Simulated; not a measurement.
```sh
dft run in.yaml --threads 2 --pin off --events-out ev --progress --plain --max-ram 4352MiB
```

```yaml
crystal:
  periodic: [false, false, false]
  atoms:
    - {symbol: O, position_ang: [-0.082806, -1.640790, 2.201374]}
    - {symbol: Ga, position_ang: [0.006917, -0.630799, 0.838386]}
    - {symbol: F, position_ang: [0.188084, 1.287789, -1.752882]}
    - {symbol: H, position_ang: [0.133845, 0.712089, -0.975351]}
basis:
  gaussian: {orbitals: "def2-TZVPPD.json"}
total_charge: -1
correlation: {method: ccsd_t}
```

Work out the structure from the coordinates.

The species is FGaHO⁻. Judged by distances it falls into 2 fragments: GaO, HF. The point group is C∞v. All atoms lie on one line.

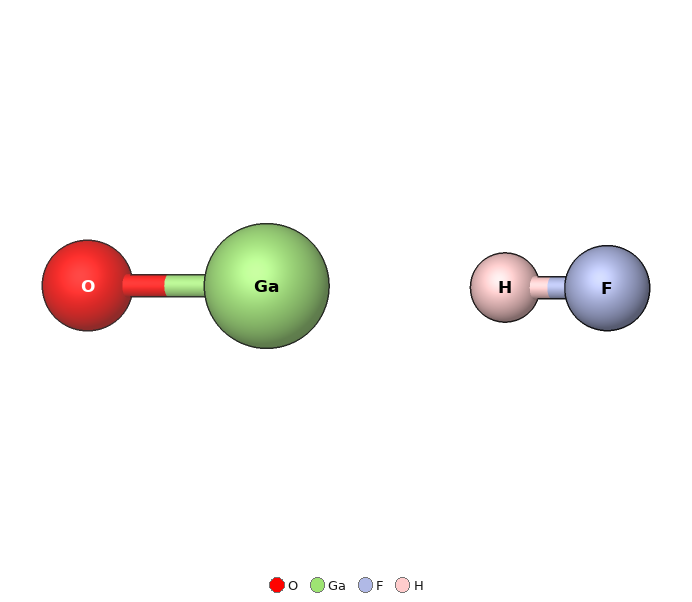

Timing: the CCSD(T)/def2-TZVPPD run behind this (4 atoms in its input) needed 43 s of wall time on 2 threads of Arm Neoverse V1. The host was shared with other jobs. The program was a development build.
